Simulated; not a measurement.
Input file:

```
crystal:
  periodic: [false, false, false]
  atoms:
    - {symbol: F, position_ang: [-1.226850, 0.148257, -1.983675]}
    - {symbol: F, position_ang: [0.449004, 1.151593, 0.967846]}
    - {symbol: C, position_ang: [0.167352, -0.052152, 0.354411]}
    - {symbol: F, position_ang: [1.373773, -0.715155, 0.256426]}
    - {symbol: H, position_ang: [-0.445732, -0.625387, 1.061616]}
    - {symbol: H, position_ang: [-0.317548, 0.092944, -0.656624]}
basis:
  gaussian: {orbitals: "def2-TZVPPD.json"}
total_charge: -1
hamiltonian: {xc: pbe0, dispersion: d4}
output: {orbitals: {seedname: orbitals}}
```

Command:

```sh
dft run in.yaml --threads 4 --pin off --events-out ev --progress --plain --max-ram 9574MiB
```

Geometry: PBE0-D4/def2-TZVPD.

Level of theory: RKS PBE0-D4/def2-TZVPPD.

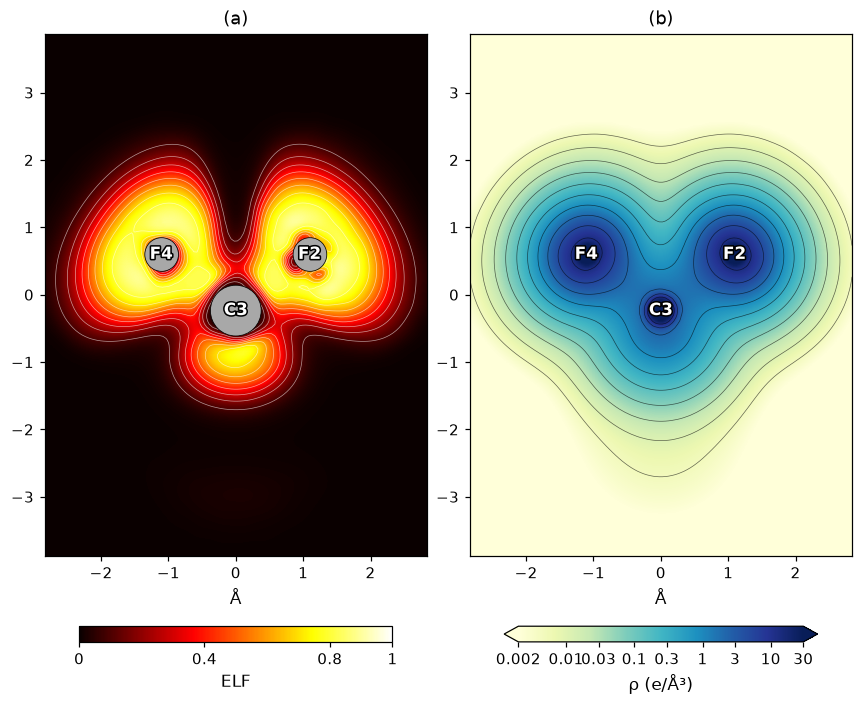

F···CH2F2 (charge −1). (a) electron localisation function; (b) total electron density on the plane of atoms F2, C3 and F4. Grey discs cover the atomic cores in the ELF map.

What does the map show?

- The section cuts through F and C sites.
- C–F (1.38 Å): the density is about 2.1 e/Å³ at the midpoint, with its minimum of 1.7 e/Å³ about 0.5 Å from C; the ELF peaks at about 0.80 between the atoms; a polar covalent bond.
- The ELF also peaks beside F2 and F4, away from the bonds: lone-pair regions.

Time and hardware: the PBE0-D4/def2-TZVPPD run behind this (6 atoms in its input) took 1.2 s (wall time) on 4 threads of Arm Neoverse V1. The host was shared with other jobs. The program was a development build.
